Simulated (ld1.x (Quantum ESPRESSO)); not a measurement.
# Ag: a PAW potential and its near relatives, part 2 of 2

One potential is built and tested. Then a few of its settings are changed, to learn what that costs or gains.

ld1.x (Quantum ESPRESSO) 7.5; first potential PBEsol, scalar-relativistic. The steps go on from the part before.

## Step 5: Plane-wave convergence, by spherical Bessel functions

A separate test, outside the generator: the pseudo-atom's Hamiltonian at the reference potential is diagonalised in spherical Bessel functions j_l(qr) that vanish at 20 bohr, with q² up to the cutoff.

All-electron valence levels (Ry): 4s -6.9800, 5s -0.3249, 4p -4.3006, 5p -0.0491, 4d -0.5478. The lowest levels of each channel (Ry) by cutoff; the last column sums, over occupied levels, occupation times the distance from the level at 400 Ry. A positive value at high cutoff is not a bound level.

```csv
cutoff (Ry),s #1,s #2,p #1,p #2,d #1,f #1,Σ f·Δε (mRy)
8,-6.7790,-0.2200,-3.5432,-0.0151,0.0014,0.1113,10543.4
12,-6.9392,-0.2514,-4.0571,-0.0245,-0.3221,0.1113,3873.1
18,-6.9775,-0.2839,-4.2576,-0.0311,-0.5220,0.1113,561.5
25,-6.9792,-0.3097,-4.2962,-0.0357,-0.5462,0.1113,58.9
40,-6.9799,-0.3245,-4.3000,-0.0468,-0.5476,0.1113,6.2
50,-6.9800,-0.3247,-4.3005,-0.0488,-0.5477,0.1113,1.7
60,-6.9800,-0.3249,-4.3006,-0.0488,-0.5477,0.1113,0.9
80,-6.9800,-0.3249,-4.3006,-0.0490,-0.5478,0.1113,0.3
400,-6.9800,-0.3249,-4.3006,-0.0490,-0.5478,0.1113,0.0
```

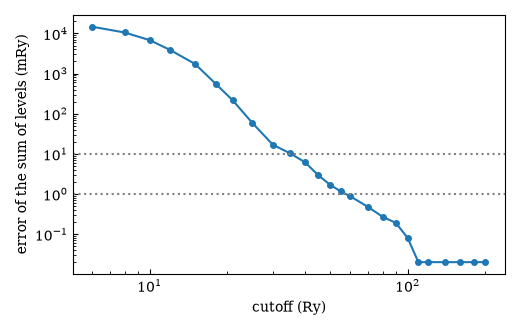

Occupation-weighted error of the valence levels against the cutoff; the dotted lines mark 10 and 1 mRy.

The sum stays within 10 mRy from 40 Ry and within 1 mRy from 60 Ry. The sum leaves out empty levels, which can need more. Ghost test: no level below the all-electron spectrum of its channel (s, p, d, f tested).

## Step 6: Changed: reference 4s2 4p6 4d9 5s2 5p0; augmentation BESSEL, radius 1.20 bohr

Ag.in

```
 &input
   title='Ag', zed=47., rel=1, dft='PBESOL', iswitch=3,
   config='[Kr] 4d9 5s2 5p0',
   nld=3, rlderiv=2.20, eminld=-9.0, emaxld=5.0, deld=0.04
 /
 &inputp
   pseudotype=3, lpaw=.true., tm=.true., lloc=-2, rcloc=1.70,
   nlcc=.false.,
   which_augfun='BESSEL', rmatch_augfun=1.20,
   file_pseudopw='Ag.UPF', file_wfcaegen='ae.wfc', file_wfcncgen='nc.wfc', file_beta='beta', file_chi='chi', file_wfcusgen='us.wfc'
 /
6
4S  1  0   2.00   0.00  1.60  1.75  0.0
5S  2  0   2.00   0.00  1.60  1.75  0.0
4P  2  1   6.00   0.00  1.35  1.70  0.0
5P  3  1   0.00   0.00  1.35  1.70  0.0
4D  3  2   9.00   0.00  1.80  2.00  0.0
4D  3  2   0.00  -0.15  1.80  2.00  0.0
 &test
   configts(1)='4s2 4p6 4d9 5s2 5p0'
 /
```

The run is started by

```bash
ld1.x < Ag.in > Ag.out
```

What the program wrote to Ag.out (without the banner and most projector matrices):

```text
     Program LD1 v.7.5
     --------------------------- All-electron run ----------------------------

     Ag
     scalar relativistic calculation

     atomic number is 47.00
     dft =PBESOL   lsd =0 sic =0 latt =0  beta=0.20 tr2=1.0E-14
     Exchange-correlation= PBESOL
                           (   1   4  10   8   0   0   0)
     mesh =1237 r(mesh) =  99.46963 a.u. xmin = -7.00 dx = 0.01250
     1 Ry =  13.60569312 eV, c = 137.03599908

     n l     nl                  e(Ry)          e(Ha)          e(eV)
     1 0     1S 1( 2.00)     -1861.0296      -930.5148    -25320.5977
     2 0     2S 1( 2.00)      -274.3138      -137.1569     -3732.2297
     2 1     2P 1( 6.00)      -246.1294      -123.0647     -3348.7611
     3 0     3S 1( 2.00)       -50.5370       -25.2685      -687.5905
     3 1     3P 1( 6.00)       -41.2819       -20.6410      -561.6689
     4 0     4S 1( 2.00)        -7.2836        -3.6418       -99.0984
     4 1     4P 1( 6.00)        -4.5925        -2.2962       -62.4840
     3 2     3D 1(10.00)       -26.6776       -13.3388      -362.9675
     4 2     4D 1( 9.00)        -0.7871        -0.3935       -10.7086
     5 0     5S 1( 2.00)        -0.4111        -0.2055        -5.5929
     5 1     5P 1( 0.00)        -0.0876        -0.0438        -1.1924

     final scf error:  8.6E-15 reached in  31 iterations

     Etot =  -10626.712334 Ry,   -5313.356167 Ha, -144583.786920 eV

     Ekin =   11039.375970 Ry,    5519.687985 Ha,  150198.361719 eV
     Encl =  -25679.145124 Ry,  -12839.572562 Ha, -349382.568222 eV
     Eh   =    4305.646558 Ry,    2152.823279 Ha,   58581.305765 eV
     Exc  =    -292.589738 Ry,    -146.294869 Ha,   -3980.886182 eV

     normalization and overlap integrals

     s(1S/1S) =  1.000000  <r> =   0.0311  <r2> =    0.0013  r(max) =   0.0202
     s(2S/2S) =  1.000000  <r> =   0.1350  <r2> =    0.0215  r(max) =   0.1136
     s(2P/2P) =  1.000000  <r> =   0.1177  <r2> =    0.0169  r(max) =   0.0907
     s(3S/3S) =  1.000000  <r> =   0.3688  <r2> =    0.1556  r(max) =   0.3328
     s(3P/3P) =  1.000000  <r> =   0.3678  <r2> =    0.1571  r(max) =   0.3246
     s(4S/4S) =  1.000000  <r> =   0.9092  <r2> =    0.9369  r(max) =   0.8186
     s(4P/4P) =  1.000000  <r> =   0.9954  <r2> =    1.1359  r(max) =   0.8714
     s(3D/3D) =  1.000000  <r> =   0.3459  <r2> =    0.1425  r(max) =   0.2725
     s(4D/4D) =  1.000000  <r> =   1.3552  <r2> =    2.2480  r(max) =   1.0252
     s(5S/5S) =  1.000000  <r> =   2.9443  <r2> =   10.0295  r(max) =   2.3985
     s(5P/5P) =  1.000000  <r> =   4.5243  <r2> =   24.7322  r(max) =   3.3196

     ------------------------ End of All-electron run ------------------------

     --------------------- Generating PAW atomic setup --------------------

      Generating local potential from pseudized AE potential:
      Matching radius rcloc =   1.7000
      Enforcing V''(0)=0 (lloc=-2)

      Local pseudo, rcloc= 1.690 Estimated cut-off energy=    11.40 Ry

      Computing core charge for PAW:

       r > 0.59 : true rho core
       r < 0.59 : rho core = a sin(br)/r    a=  45.24  b=   4.57

      Integrated core pseudo-charge :   7.44
      Wfc-us  4S rcutus= 1.733  Estimated cut-off energy=    19.11 Ry
      Wfc-us  5S rcutus= 1.733  Estimated cut-off energy=    38.97 Ry
      Wfc-us  4P rcutus= 1.690  Estimated cut-off energy=    30.24 Ry
      Wfc-us  5P rcutus= 1.690  Estimated cut-off energy=    56.35 Ry
      Wfc-us  4D rcutus= 2.013  Estimated cut-off energy=    29.19 Ry
      Wfc-us  4D rcutus= 2.013  Estimated cut-off energy=    38.83 Ry

     Required augmentation: BESSEL   radius:    1.200000
     Suggested rho cutoff for augmentation:  68.26 Ry

     Estimated PAW energy = -551.799322 Ryd

     The PAW screened D coefficients
    -3.29794     0.65030     0.00000     0.00000     0.00000     0.00000
     0.65030    -0.22479     0.00000     0.00000     0.00000     0.00000
     0.00000     0.00000    -4.11156    -0.65533     0.00000     0.00000
     0.00000     0.00000    -0.65533    -0.66434     0.00000     0.00000
     0.00000     0.00000     0.00000     0.00000    -1.40038    -0.78930
     0.00000     0.00000     0.00000     0.00000    -0.78930    -0.46274

     The PAW descreened D coefficients (US)
    -0.96322    -1.41116     0.00000     0.00000     0.00000     0.00000
    -1.41116    -2.04994     0.00000     0.00000     0.00000     0.00000
     0.00000     0.00000    -0.34712    -1.55077     0.00000     0.00000
     0.00000     0.00000    -1.55077    -1.37282     0.00000     0.00000
     0.00000     0.00000     0.00000     0.00000     3.77990     2.14845
     0.00000     0.00000     0.00000     0.00000     2.14845     1.20775

     ------------------- End of pseudopotential generation -------------------

     [... the all-electron block is printed once more ...]


     Computing logarithmic derivative in   2.21139
     Computing logarithmic derivative in   2.21139
     Computing the partial wave expansion
     R is outside the sphere for l=    0 j= 0.00
     R is outside the sphere for l=    0 j= 0.00
     R is outside the sphere for l=    1 j= 0.00
     R is outside the sphere for l=    1 j= 0.00
     R is outside the sphere for l=    2 j= 0.00
     R is outside the sphere for l=    2 j= 0.00

     ---------------------- Testing the pseudopotential ----------------------

     Ag
     scalar relativistic calculation

     atomic number is 47.00   valence charge is 19.00
     dft = SLA  PW   PSX  PSC   lsd =0 sic =0 latt =0  beta=0.20 tr2=1.0E-14
     mesh =1237 r(mesh) =  99.46963 xmin = -7.00 dx = 0.01250

     n l     nl             e AE (Ry)        e PS (Ry)    De AE-PS (Ry)
     1 0     4S   1( 2.00)       -7.28360       -7.28354       -0.00006
     2 1     4P   1( 6.00)       -4.59249       -4.59244       -0.00005
     3 2     4D   1( 9.00)       -0.78707       -0.78704       -0.00004
     2 0     5S   1( 2.00)       -0.41107       -0.41106       -0.00001
     3 1     5P   1( 0.00)       -0.08764       -0.08764       -0.00000

     eps = 3.0E-15  iter = 10

     Etot =  -10626.712334 Ry,   -5313.356167 Ha, -144583.786920 eV
     Etotps =  -551.799318 Ry,    -275.899659 Ha,   -7507.612189 eV

     Ekin =     393.350486 Ry,     196.675243 Ha,    5351.806008 eV
     Encl =    -905.337668 Ry,    -452.668834 Ha,  -12317.746478 eV
     Ehrt =     252.777753 Ry,     126.388877 Ha,    3439.216541 eV
     Ecxc =    -292.589890 Ry,    -146.294945 Ha,   -3980.888261 eV

     ---------------------- End of pseudopotential test ----------------------
```

Wall time 3 s (1 thread, shared host). This counts the later configuration tests of the new file too.

The new file went through the configuration test as well (its log is not shown).

Ag.test.in

```
 &input
   title='Ag', zed=47., rel=1, dft='PBESOL', iswitch=2,
   config='[Kr] 4d9 5s2 5p0'
 /
 &test
   file_pseudo='Ag.UPF', nconf=8,
   configts(1)='4s2 4p6 4d9 5s2 5p0',
   configts(2)='4s2 4p6 4d10 5s1 5p0',
   configts(3)='4s2 4p6 4d10 5s0 5p0',
   configts(4)='4s2 4p6 4d9 5s0 5p0',
   configts(5)='4s2 4p6 4d10 5s0.5 5p0',
   configts(6)='4s2 4p6 4d7 5s0 5p0',
   configts(7)='4s2 4p6 4d9 5s1 5p0',
   configts(8)='4s2 4p6 4d10 5s0 5p1'
 /
```

1 test gave no usable energy difference (4s2 4p6 4d7 5s0 5p0).

Energies count from the reference configuration 4s2 4p6 4d9 5s2 5p0; the error is all-electron less pseudo. A star marks tests that logged a warning.

| valence configuration | charge | ΔE all-electron (eV) | error AE − PS (meV) |
| --- | --- | --- | --- |
| 4s2 4p6 4d10 5s1 5p0 | 0 | -4.051 | -1.9 |
| 4s2 4p6 4d10 5s0 5p0 * | +1 | 3.695 | -5.3 |
| 4s2 4p6 4d9 5s0 5p0 | +2 | 25.808 | -4.3 |
| 4s2 4p6 4d10 5s0.5 5p0 | +0.5 | -1.031 | -3.3 |
| 4s2 4p6 4d9 5s1 5p0 | +1 | 9.114 | -1.4 |
| 4s2 4p6 4d10 5s0 5p1 | 0 | -0.121 | -4.1 |

With this change the loose cutoff stays at 40 Ry, the largest error in the tests that it solved is -5.3 meV (4s2 4p6 4d10 5s0 5p0) and there is no bound ghost.

## Step 7: Variant: non-relativistic; reference 4s2 4p6 4d9 5s2 5p0

Edit Ag.in of step 6 so:

```diff
@@ -1,3 +1,3 @@
  &input
-   title='Ag', zed=47., rel=1, dft='PBESOL', iswitch=3,
+   title='Ag', zed=47., rel=0, dft='PBESOL', iswitch=3,
    config='[Kr] 4d9 5s2 5p0',
@@ -8,3 +8,3 @@
    nlcc=.false.,
-   which_augfun='BESSEL', rmatch_augfun=1.20,
+   which_augfun='BESSEL', rmatch_augfun=1.55,
    file_pseudopw='Ag.UPF', file_wfcaegen='ae.wfc', file_wfcncgen='nc.wfc', file_beta='beta', file_chi='chi', file_wfcusgen='us.wfc'
```

The run is started by

```bash
ld1.x < Ag.in > Ag.out
```

Output in Ag.out (without the banner and most projector matrices):

```text
     Program LD1 v.7.5
     --------------------------- All-electron run ----------------------------

     Ag

     atomic number is 47.00
     dft =PBESOL   lsd =0 sic =0 latt =0  beta=0.20 tr2=1.0E-14
     Exchange-correlation= PBESOL
                           (   1   4  10   8   0   0   0)
     mesh =1237 r(mesh) =  99.46963 a.u. xmin = -7.00 dx = 0.01250
     1 Ry =  13.60569312 eV

     n l     nl                  e(Ry)          e(Ha)          e(eV)
     1 0     1S 1( 2.00)     -1802.1788      -901.0894    -24519.8910
     2 0     2S 1( 2.00)      -260.1994      -130.0997     -3540.1935
     2 1     2P 1( 6.00)      -242.1928      -121.0964     -3295.2015
     3 0     3S 1( 2.00)       -47.7475       -23.8738      -649.6383
     3 1     3P 1( 6.00)       -40.4906       -20.2453      -550.9022
     4 0     4S 1( 2.00)        -6.7690        -3.3845       -92.0963
     4 1     4P 1( 6.00)        -4.4799        -2.2400       -60.9527
     3 2     3D 1(10.00)       -27.0658       -13.5329      -368.2488
     4 2     4D 1( 9.00)        -0.8478        -0.4239       -11.5344
     5 0     5S 1( 2.00)        -0.3846        -0.1923        -5.2333
     5 1     5P 1( 0.00)        -0.0951        -0.0475        -1.2938

     final scf error:  5.1E-15 reached in  29 iterations

     Etot =  -10394.006780 Ry,   -5197.003390 Ha, -141417.666568 eV

     Ekin =   10389.141434 Ry,    5194.570717 Ha,  141351.470165 eV
     Encl =  -24745.187470 Ry,  -12372.593735 Ha, -336675.426981 eV
     Eh   =    4248.271567 Ry,    2124.135784 Ha,   57800.679249 eV
     Exc  =    -286.232312 Ry,    -143.116156 Ha,   -3894.389001 eV

     normalization and overlap integrals

     s(1S/1S) =  1.000000  <r> =   0.0324  <r2> =    0.0014  r(max) =   0.0215
     s(2S/2S) =  1.000000  <r> =   0.1406  <r2> =    0.0232  r(max) =   0.1194
     s(2P/2P) =  1.000000  <r> =   0.1201  <r2> =    0.0175  r(max) =   0.0930
     s(3S/3S) =  1.000000  <r> =   0.3815  <r2> =    0.1663  r(max) =   0.3455
     s(3P/3P) =  1.000000  <r> =   0.3734  <r2> =    0.1617  r(max) =   0.3328
     s(4S/4S) =  1.000000  <r> =   0.9395  <r2> =    1.0003  r(max) =   0.8499
     s(4P/4P) =  1.000000  <r> =   1.0085  <r2> =    1.1659  r(max) =   0.8824
     s(3D/3D) =  1.000000  <r> =   0.3457  <r2> =    0.1422  r(max) =   0.2725
     s(4D/4D) =  1.000000  <r> =   1.3379  <r2> =    2.1845  r(max) =   1.0252
     s(5S/5S) =  1.000000  <r> =   3.0722  <r2> =   10.9123  r(max) =   2.4902
     s(5P/5P) =  1.000000  <r> =   4.5198  <r2> =   24.5516  r(max) =   3.3614

     ------------------------ End of All-electron run ------------------------

     --------------------- Generating PAW atomic setup --------------------

      Generating local potential from pseudized AE potential:
      Matching radius rcloc =   1.7000
      Enforcing V''(0)=0 (lloc=-2)

      Local pseudo, rcloc= 1.690 Estimated cut-off energy=    11.39 Ry

      Computing core charge for PAW:

       r > 0.60 : true rho core
       r < 0.60 : rho core = a sin(br)/r    a=  43.94  b=   4.52

      Integrated core pseudo-charge :   7.37
      Wfc-us  4S rcutus= 1.733  Estimated cut-off energy=    18.95 Ry
      Wfc-us  5S rcutus= 1.733  Estimated cut-off energy=    38.62 Ry
      Wfc-us  4P rcutus= 1.690  Estimated cut-off energy=    30.17 Ry
      Wfc-us  5P rcutus= 1.690  Estimated cut-off energy=    56.13 Ry
      Wfc-us  4D rcutus= 2.013  Estimated cut-off energy=    29.24 Ry
      Wfc-us  4D rcutus= 2.013  Estimated cut-off energy=    40.74 Ry

     Required augmentation: BESSEL   radius:    1.550000
     Suggested rho cutoff for augmentation:  40.38 Ry

     Estimated PAW energy = -543.148894 Ryd

     The PAW screened D coefficients
    -2.29514     0.71351     0.00000     0.00000     0.00000     0.00000
     0.71351    -0.06838     0.00000     0.00000     0.00000     0.00000
     0.00000     0.00000    -3.92471    -0.62654     0.00000     0.00000
     0.00000     0.00000    -0.62654    -0.59864     0.00000     0.00000
     0.00000     0.00000     0.00000     0.00000    -1.44957    -0.82677
     0.00000     0.00000     0.00000     0.00000    -0.82677    -0.50819

     The PAW descreened D coefficients (US)
    -1.24445    -0.40155     0.00000     0.00000     0.00000     0.00000
    -0.40155    -0.91549     0.00000     0.00000     0.00000     0.00000
     0.00000     0.00000    -1.66373    -1.17875     0.00000     0.00000
     0.00000     0.00000    -1.17875    -1.00054     0.00000     0.00000
     0.00000     0.00000     0.00000     0.00000     2.12751     1.12141
     0.00000     0.00000     0.00000     0.00000     1.12141     0.55180

     ------------------- End of pseudopotential generation -------------------

     [... the all-electron block is printed once more ...]


     Computing logarithmic derivative in   2.21139
     Computing logarithmic derivative in   2.21139
     Computing the partial wave expansion
     R is outside the sphere for l=    0 j= 0.00
     R is outside the sphere for l=    0 j= 0.00
     R is outside the sphere for l=    1 j= 0.00
     R is outside the sphere for l=    1 j= 0.00
     R is outside the sphere for l=    2 j= 0.00
     R is outside the sphere for l=    2 j= 0.00

     ---------------------- Testing the pseudopotential ----------------------

     Ag

     atomic number is 47.00   valence charge is 19.00
     dft = SLA  PW   PSX  PSC   lsd =0 sic =0 latt =0  beta=0.20 tr2=1.0E-14
     mesh =1237 r(mesh) =  99.46963 xmin = -7.00 dx = 0.01250

     n l     nl             e AE (Ry)        e PS (Ry)    De AE-PS (Ry)
     1 0     4S   1( 2.00)       -6.76895       -6.76895       -0.00000
     2 1     4P   1( 6.00)       -4.47994       -4.47993       -0.00001
     3 2     4D   1( 9.00)       -0.84776       -0.84775       -0.00001
     2 0     5S   1( 2.00)       -0.38464       -0.38464        0.00000
     3 1     5P   1( 0.00)       -0.09509       -0.09509        0.00000

     eps = 9.3E-15  iter = 18

     Etot =  -10394.006780 Ry,   -5197.003390 Ha, -141417.666568 eV
     Etotps =  -543.148825 Ry,    -271.574412 Ha,   -7389.916227 eV

     Ekin =     385.377046 Ry,     192.688523 Ha,    5243.321822 eV
     Encl =    -893.765041 Ry,    -446.882521 Ha,  -12160.292877 eV
     Ehrt =     251.471504 Ry,     125.735752 Ha,    3421.444111 eV
     Ecxc =    -286.232333 Ry,    -143.116166 Ha,   -3894.389284 eV

     ---------------------- End of pseudopotential test ----------------------
```

Run time: 2.9 s. Hardware: 1 thread, shared host. (Generation and the later configuration tests together.)

The test run was repeated on this file; only its results are given.

Edit Ag.test.in of step 6 so:

```diff
@@ -1,3 +1,3 @@
  &input
-   title='Ag', zed=47., rel=1, dft='PBESOL', iswitch=2,
+   title='Ag', zed=47., rel=0, dft='PBESOL', iswitch=2,
    config='[Kr] 4d9 5s2 5p0'
```

The tests as a table, with energies relative to 4s2 4p6 4d9 5s2 5p0. A star marks tests that logged a warning.

| valence configuration | charge | ΔE all-electron (eV) | error AE − PS (meV) |
| --- | --- | --- | --- |
| 4s2 4p6 4d10 5s1 5p0 | 0 | -5.086 | -2.1 |
| 4s2 4p6 4d10 5s0 5p0 | +1 | 2.066 | -3.5 |
| 4s2 4p6 4d9 5s0 5p0 | +2 | 24.489 | +3.5 |
| 4s2 4p6 4d10 5s0.5 5p0 | +0.5 | -2.320 | -2.5 |
| 4s2 4p6 4d7 5s0 5p0 * | +4 | 113.418 | +12 |
| 4s2 4p6 4d9 5s1 5p0 | +1 | 8.606 | +1.0 |
| 4s2 4p6 4d10 5s0 5p1 | 0 | -1.645 | -2.2 |

With this change the loose cutoff stays at 40 Ry, the largest error in the tests that it solved is +12 meV (4s2 4p6 4d7 5s0 5p0) and there is no bound ghost.

## Step 8: All runs side by side

What follows sums up all 2 parts.

Cutoffs, loose and tight: the cutoffs (Ry, on a coarse ladder) from which the occupation-weighted sum of valence levels, in a spherical-Bessel basis at the reference potential, stays within 10 and 1 mRy of its value at 400 Ry; empty and scattering waves don't count. The number of plane waves in a given cell goes as the cutoff to the power 3/2; it is given for the loose cutoff, relative to the first potential. Test errors are all-electron less pseudo; runs with another core, reference, functional or relativity have tests of their own. The phase difference is the largest within 1 Ry of zero, over the channels with partial waves.

```tsv
change	outcome	cutoff, loose	cutoff, tight	plane waves, relative	bound ghosts	largest test error (meV)	phase difference near zero (rad)	lowest overlap eigenvalue (Bessel basis)
first potential	generated	40 Ry	60 Ry	1.00	none	-24	0.001	0.077
reference 4s2 4p6 4d9 5s2 5p0; augmentation BESSEL, radius 1.20 bohr	generated	40 Ry	60 Ry	1.00	none	-5.3 (1 test unsolved)	0.001	0.078
non-relativistic; reference 4s2 4p6 4d9 5s2 5p0	generated	40 Ry	60 Ry	1.00	none	+12	0.001	0.073
```

The first potential by itself. By total energies transferability is good: the largest error is 24 meV on 117.7 eV, for 4s2 4p6 4d7 5s0 5p0. By its cutoff, 40 Ry for the looser tolerance, it is of middling hardness. The Bessel-basis test finds no level below the valence levels.
